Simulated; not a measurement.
# States layer by layer in Cl/Al(111)

The density of states of Cl/Al(111), projected onto the atoms of each layer (PBE, 6 × 6 k-points in the plane). Symbols along the top name the layers, the dashed line is the Fermi level. The brightest or darkest 1 % of values share one colour.

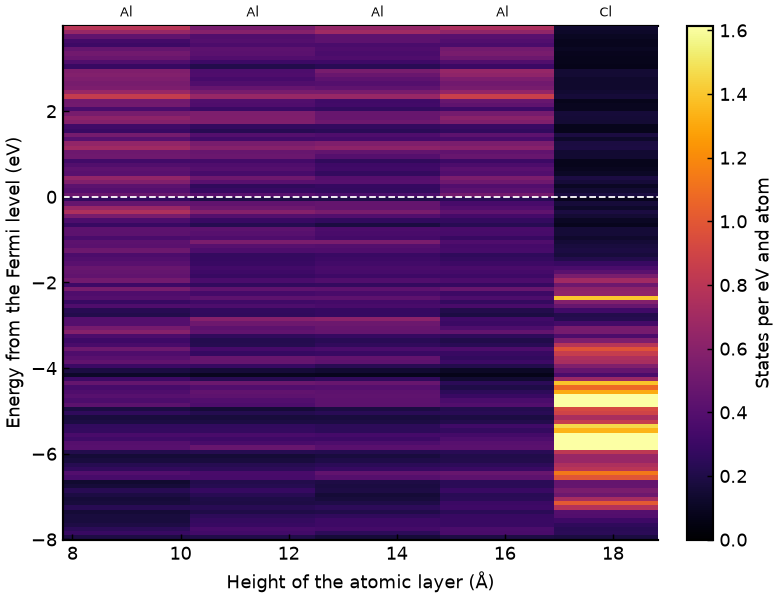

Within 1 eV of the Fermi level the Al layer at 9.0 Å has the most states, 0.46 per eV and atom, and the Cl layer at 17.9 Å the fewest, 0.13. There is one Cl atom to 14.2 Å² of surface. Cl sits on the upper face alone, in fcc hollows; whether it would rather sit elsewhere isn't told here. The lower face is bare.

Unless a measurement is named, the values are calculated.

Cost of the run (relaxation of atoms and DOS, PBE, Al8Cl, 18 atoms, k-mesh 6×6×1, cutoff 420 eV): 1.9 min of wall time on 2 threads of Arm Neoverse V1, shared host.
